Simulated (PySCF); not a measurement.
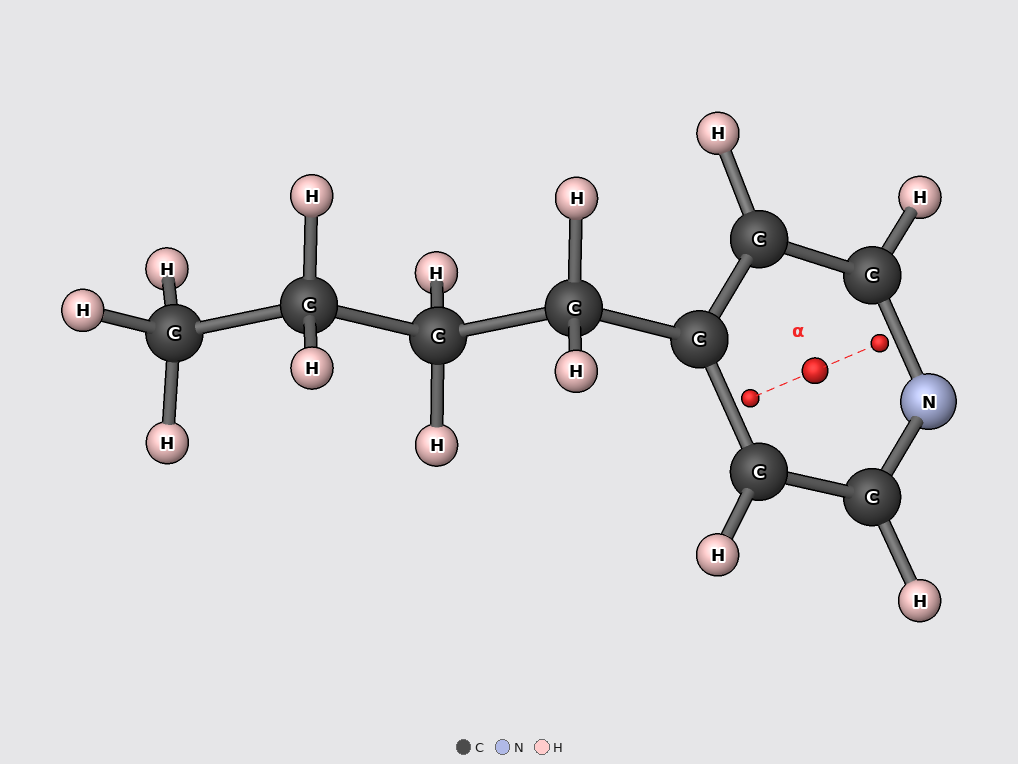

The small points mark where nucleus-independent chemical shifts (NICS) were computed: at the centre of each lettered ring and 1 Å above and below it. The geometry was computed by an optimisation with PBE0-D3(BJ)/def2-SVP. No frequency run is at hand to confirm it as a minimum. Properties computed with GIAO PBE0/pcSseg-1 NMR shielding, non-relativistic, IEF-PCM methanol (PySCF 2.14.0).

Give NICS(0), NICS(1) and the out-of-plane component NICS(1)zz for each ring (means of the two sides).

| ring | members | NICS(0) | NICS(1) | NICS(1)zz |
| --- | --- | --- | --- | --- |
| α | C5N | −7.3 | −11.1 | −27.8 |

Values in ppm.

Question. What do the values say about the ring currents?

Answer. Ring α: diatropic, as in an aromatic ring. NICS is one index among several.

Timing: the PBE0/pcSseg-1 NMR shielding run behind this (23 atoms in its input) took 79 s of wall time on one thread (processor not recorded).
